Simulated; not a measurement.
# Bands of 1T-ZrSe₂ bilayer along high-symmetry lines in an electric field

1T-ZrSe₂ bilayer; a = 3.749 Å in the plane. Calculated with the PBE functional (a plane-wave cutoff of 420 eV and 12 × 12 × 1 k-points). The field stands at right angles to the layer. Each panel has its zero at its own valence-band top.

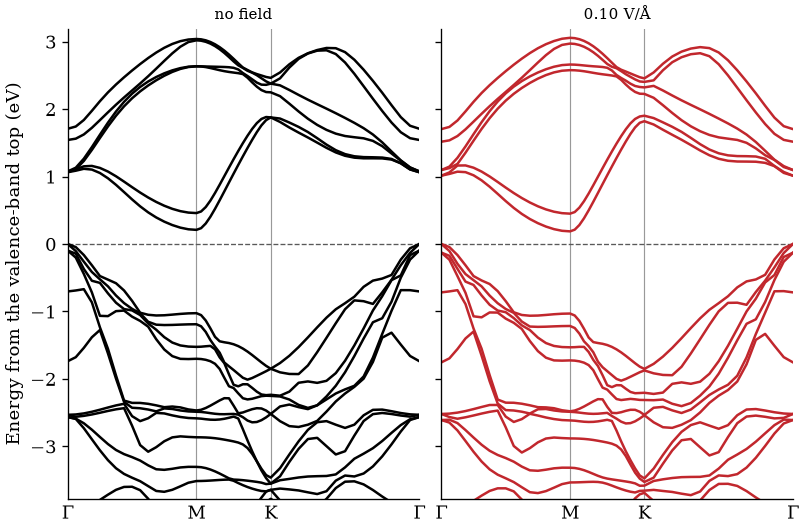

| field | gap on the path (eV) | smallest vertical gap (eV) | valence top | conduction bottom |
| --- | --- | --- | --- | --- |
| no field | 0.21 | 1.06 | Γ | M |
| 0.10 V/Å | 0.19 | 1.01 | Γ | M |

The gap on this path is largest with no field, 0.21 eV, and smallest with 0.10 V/Å, 0.19 eV. PBE as a rule gives too small a gap, so the measured one is probably larger. Spin–orbit coupling isn't included.

What the underlying runs cost (PBE-D3(BJ), ZrSe2, 6 atoms, k-mesh 12×12×1, cutoff 420 eV), all on 4 threads of Arm Neoverse V1, shared host:

| run | wall time |
| --- | --- |
| SCF, bands and DOS | 35 s |
| SCF and bands (altered settings) | 25 s |
